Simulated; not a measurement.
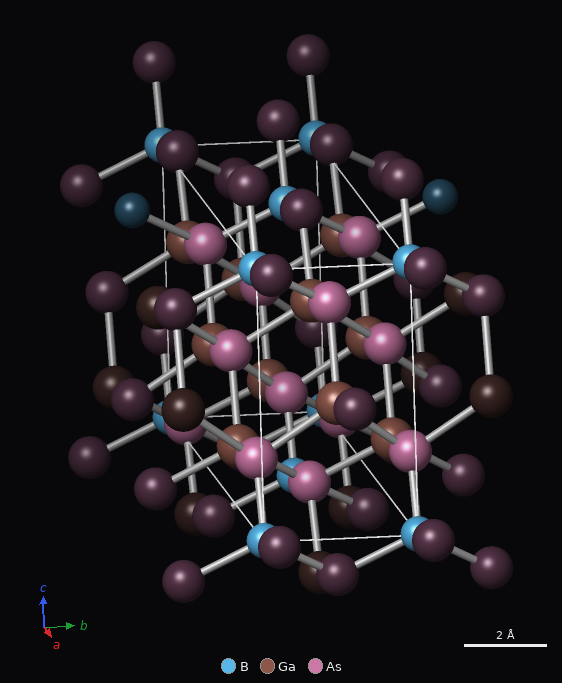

Shown here is a ball-and-stick view of the crystal, taken slightly off an axis. One conventional unit cell is framed, with atoms on its boundary repeated. Atoms just outside the outline that bond to atoms inside are added, in fainter colours.

Ga$_{3}$BAs$_{4}$, space group Cm (No. 8), a = 12.766 Å, b = 3.845 Å, c = 6.703 Å, α = 90.00°, β = 99.59°, γ = 90.00°. Its origin is a structure type filled with these elements by a generator (whether the compound takes this form wasn't checked). Earlier steps of the study, as a rule a relaxation of our own, may have changed the cell and positions, so they can lie some per cent off the listed ones. A calculation with the program used it as input.

This one geometry was computed with an electronic-structure code (DFT, plane waves, PAW) at five levels of theory: PBE0, r2SCAN, PBE, HSE06 and PBE with spin-orbit coupling. It was relaxed beforehand with r2SCAN.

### Which level gives the highest pressure at this volume, and what does that say about its equilibrium volume?

Highest: PBE (2.7 GPa) and PBE with spin-orbit coupling (2.6 GPa), which points to the largest equilibrium volume. Lowest, with the smallest volume: PBE0 (0.1 GPa), r2SCAN (0.0 GPa) and HSE06 (0.3 GPa). Levels within 0.5 GPa of each other can't be told apart.

### How does the band gap change with the level of theory?

PBE with spin-orbit coupling: a gap of 0.33 eV, direct; PBE: a gap of 0.38 eV, direct; r2SCAN: a gap of 0.67 eV, direct; HSE06: a gap of 1.13 eV, direct; PBE0: a gap of 1.79 eV, direct.

### Collect the results in a table.

| level | cutoff (eV) | k-mesh of the run's cell | gap (eV) | pressure (GPa) |
| --- | --- | --- | --- | --- |
| PBE0 | 420 | 4×4×2 | 1.79 | 0.1 |
| r2SCAN | 500 | 8×8×4 | 0.67 | 0.0 |
| PBE | 420 | 8×8×4 | 0.38 | 2.7 |
| HSE06 | 420 | 4×4×2 | 1.13 | 0.3 |
| PBE with spin-orbit coupling | 420 | 8×8×4 | 0.33 | 2.6 |

Gaps are taken on the k-mesh, the band path or extra points of each run.

Timing: 5 timed runs behind this (inputs of 8 atoms) took 29 s to 3.5 min of wall time each (median 2.3 min), on 4 threads of Intel Xeon Platinum 8259CL (Skylake/Cascade Lake). For example: PBE band structure, 29 s; r2SCAN single point, 46 s; PBE0 single point, 3.4 min; HSE06 single point, 3.5 min. Launch command: `dft run input.yaml --threads 4 --pin off --max-ram 6451MiB --backend cpu --events-out ev --progress --plain --runs-dir out`. The times give a sense of scale, and aren't a controlled comparison. The hosts were shared with other jobs. The program was a development build.
